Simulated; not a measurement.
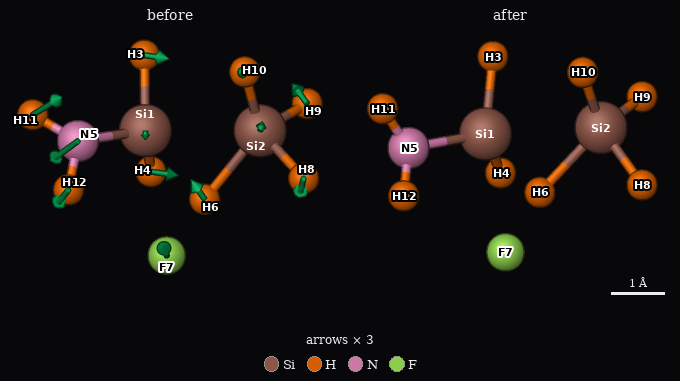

The structure of Si2NH8F before (left) and after (right) a constrained relaxation, at one scale. The green arrows give the displacements, 3 times their true length.

The picture is a ball-and-stick view, seen at a tilt.

The reaction that was planned forms Si1–F7, Si2–H6 and breaks Si1–Si2, H6–F7 (atoms numbered from 1 in input order).

Computed with RKS PBE0-D4/def2-SVP.

The input:
```yaml
crystal:
  periodic: [false, false, false]
  atoms:
    - {symbol: Si, position_ang: [-0.717300, 0.048500, -0.749500]}
    - {symbol: Si, position_ang: [0.708200, -1.241100, 0.954000]}
    - {symbol: H, position_ang: [-0.530300, -0.870100, -1.877700]}
    - {symbol: H, position_ang: [-2.118200, 0.105800, -0.362600]}
    - {symbol: N, position_ang: [0.166400, 1.440600, -1.201700]}
    - {symbol: H, position_ang: [-0.137000, 0.239600, 1.149400]}
    - {symbol: F, position_ang: [-0.774900, 1.359400, 1.415200]}
    - {symbol: H, position_ang: [1.225200, -1.114400, 2.322900]}
    - {symbol: H, position_ang: [-0.029300, -2.507100, 0.940700]}
    - {symbol: H, position_ang: [1.900900, -1.444800, 0.130900]}
    - {symbol: H, position_ang: [0.140000, 1.759900, -2.155300]}
    - {symbol: H, position_ang: [0.166400, 2.223500, -0.566300]}
basis:
  gaussian: {orbitals: def2-SVP}
hamiltonian: {xc: pbe0, dispersion: d4}
relax: {f_tol: 0.04, max_steps: 150, escape_saddle: false, constraints: [{distance: [0, 6]}, {distance: [1, 5]}, {distance: [0, 1]}, {distance: [5, 6]}]}
```

Run as
```bash
dft run in.yaml --threads 4 --pin off --events-out ev --progress --plain --max-ram 9574MiB
```

Q: What changed between the two?

A: After 9 accepted moves (10 points after the start) the energy has fallen by 0.308 eV. The largest force component left free by the constraints goes from 0.77 to 0.029 eV/Å. The line search rejected the trial step at point 5 of the run, counted from 0. H11 moves most after the best rigid fit: 0.39 Å. Largest moves by element: H 0.39 Å, N 0.37 Å, F 0.33 Å, Si 0.07 Å. Near-neighbour distances that change, for instance: Si1–H6 1.995 → 1.863 Å, Si1–H3 1.467 → 1.497 Å, Si2–H10 1.463 → 1.491 Å, Si1–H4 1.454 → 1.480 Å. Bond angles that change, for instance: H6–Si2–H10 125.8° → 116.4°, H8–Si2–H10 104.4° → 110.4°, H6–Si2–H8 89.6° → 83.6°.

A run of the PBE0-D4/def2-SVP calculation behind this (12 atoms in its input) took 17 s on 4 threads of Arm Neoverse V2. The host was shared with other jobs. The program was a development build.
